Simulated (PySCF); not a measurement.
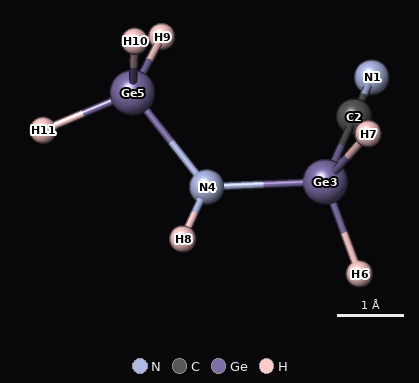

Fig. 1: The input geometry (ball-and-stick view, seen at a tilt; atoms are numbered from 1 in the order of the input). Sticks mark near contacts. Bond lengths as drawn: C–Ge 1.92 Å, C–N 1.14 Å, Ge–H 1.49 to 1.51 Å, Ge–N 1.81 to 1.83 Å and H–N 1.01 Å.

## Run report: CH₆Ge₂N₂, NMR shielding calculation

CH₆Ge₂N₂, computed with GIAO CAM-B3LYP/pcSseg-1 NMR shielding, non-relativistic, gas phase (PySCF 2.14.0).

The geometry comes from this level: GFN2-xTB, coordinate held. Figures and captions count atoms from 1; the log counts them from 0 in places.

Output:
```
coarse grid: 45088 points
cycle   1  E = -4304.7928904777  dE = -9.195e-01  |g| = 1.333e+00  |ddm| = 3.293e+00
cycle   2  E = -4304.6765140595  dE =  1.164e-01  |g| = 1.474e+00  |ddm| = 1.298e+00
cycle   3  E = -4304.9310856817  dE = -2.546e-01  |g| = 2.915e-01  |ddm| = 8.413e-01
cycle   4  E = -4304.9467257854  dE = -1.564e-02  |g| = 1.009e-01  |ddm| = 1.838e-01
cycle   5  E = -4304.9483394108  dE = -1.614e-03  |g| = 2.135e-02  |ddm| = 5.793e-02
cycle   6  E = -4304.9484324138  dE = -9.300e-05  |g| = 5.092e-03  |ddm| = 1.731e-02
cycle   7  E = -4304.9484376264  dE = -5.213e-06  |g| = 8.469e-04  |ddm| = 5.065e-03
final grid: 91504 points
cycle   8  E = -4304.9483923160  dE = -5.811e-08  |g| = 8.298e-04  |ddm| = 1.488e-03
cycle   9  E = -4304.9483921485  dE =  1.675e-07  |g| = 1.263e-03  |ddm| = 1.115e-03
cycle  10  E = -4304.9483924488  dE = -3.003e-07  |g| = 1.794e-04  |ddm| = 6.774e-04
cycle  11  E = -4304.9483924557  dE = -6.845e-09  |g| = 3.013e-05  |ddm| = 1.139e-04
cycle  12  E = -4304.9483924558  dE = -1.437e-10  |g| = 9.342e-06  |ddm| = 2.403e-05
```

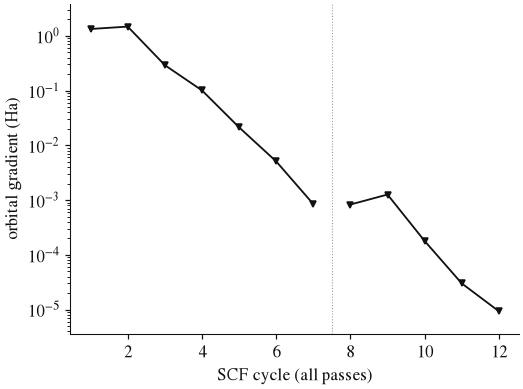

Fig. 2: Convergence of the self-consistent field: orbital gradient against the SCF cycle. The dotted line marks the change from a coarse to the final integration grid. The first 7 cycles use a coarse grid, the final grid takes over at cycle 8, and the field converges after 12 cycles in all.

```
converged SCF energy = -4304.9483924558

GIAO shielding tensors (ppm)
atom      isotropic    diamagn.    paramagn.     s11        s22        s33       span
  0 N      -97.183     339.120    -436.304   -309.670   -285.925    304.045    613.715
  1 C       61.670     263.475    -201.805    -56.216    -50.316    291.543    347.759
  2 Ge    1443.997    2754.131   -1310.134   1315.043   1401.619   1615.329    300.285
  3 N      283.741     327.061     -43.320    250.569    270.813    329.842     79.272
  4 Ge    1461.773    2755.730   -1293.957   1328.539   1413.125   1643.655    315.116
  5 H       26.836      27.499      -0.662     20.136     21.573     38.800     18.664
  6 H       26.721      28.046      -1.325     20.005     21.708     38.448     18.443
  7 H       32.860      32.804       0.056     21.305     29.864     47.412     26.107
  8 H       27.125      30.470      -3.346     19.759     24.030     37.585     17.825
  9 H       27.179      29.282      -2.103     19.971     22.557     39.008     19.037
 10 H       27.274      29.017      -1.743     20.153     22.532     39.136     18.983
```

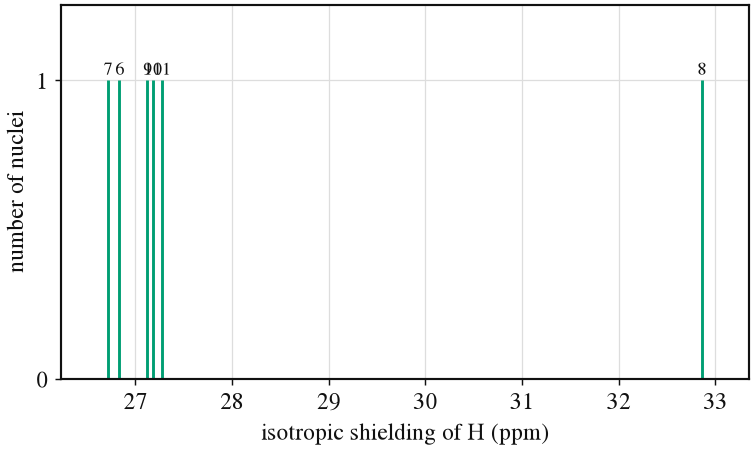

Fig. 3: Isotropic shieldings of the hydrogen nuclei in this fixed geometry, labelled by atom number; shielding grows to the right, so chemical shift grows to the left. The least shielded is H7 (26.7 ppm), the most shielded H8 (32.9 ppm).

This output came from the following input.

The input:
```
{"job": {"kind": "nmr", "xc": "CAM-B3LYP", "basis": "pcSseg-1", "every": 1, "pop": false}, "charge": 0, "multiplicity": 1}
N      2.392479     2.070402    -0.322963
C      1.977354     1.015605    -0.164874
Ge     1.281069    -0.747023     0.117976
N     -0.429834    -0.704422    -0.478885
Ge    -1.724337     0.465360     0.072487
H      2.042385    -1.727111    -0.728663
H      1.451675    -1.027647     1.593402
H     -0.785511    -1.603059    -0.772190
H     -1.126623     1.828024     0.003930
H     -2.186164     0.174153     1.475566
H     -2.861456     0.281217    -0.882267
```

The first line tells a small driver script what to run in PySCF; the rest is the geometry in Å.

Command:
```bash
OMP_NUM_THREADS=1 python <driver script> task.json out
```

Key numbers:

- outcome: converged
- total energy: −4304.948392 hartree
- HOMO: −8.98 eV
- LUMO: 0.43 eV
- dipole moment: 4.39 D
- isotropic shielding, N: −97.2 to 283.7 ppm
- isotropic shielding, C: 61.7 ppm
- isotropic shielding, Ge: 1444.0 to 1461.8 ppm
- isotropic shielding, H: 26.7 to 32.9 ppm
- hardware: 1 CPU thread, shared host
- wall time: 29 s
- peak memory: 0.88 GiB

Remarks:

Spin–orbit coupling is left out, which matters for the heavy atoms.

Hardware: one thread of Arm Neoverse V1. The machine was shared with other jobs.
